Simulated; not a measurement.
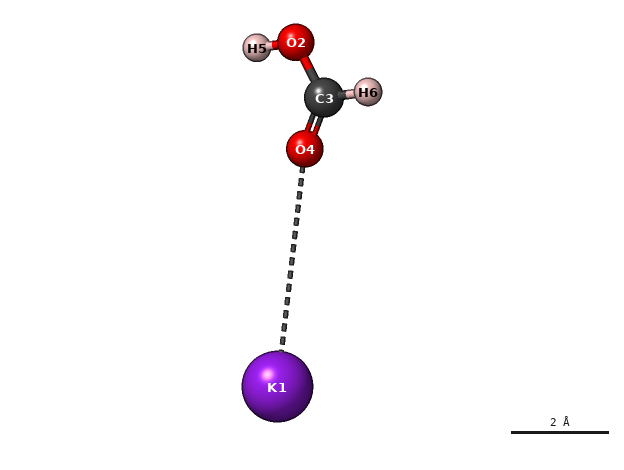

Two molecules or ions; the broken line marks their closest contact (measured against van der Waals radii). Charge +1, singlet. Geometry: a pair of rigid molecules at a changed separation. Program: an electronic-structure code.

Which two species are they?

K and CH2O2 (`O=CO.[K+]`).

How long is the contact?

K1···O4 is 5.11 Å.

Give the counterpoise-corrected interaction energy (kcal/mol, monomers kept as in the pair) with RHF-CCSD(T) (frozen core)/def2-TZVPPD.

```json
{"level": "RHF-CCSD(T) (frozen core)/def2-TZVPPD", "interaction energy (kcal/mol)": "−5.6"}
```

Timing: 3 timed runs behind this (CCSD(T)/def2-TZVPPD) took 19 to 72 s of wall time each, on 2 threads (processor not recorded). The program was a development build.
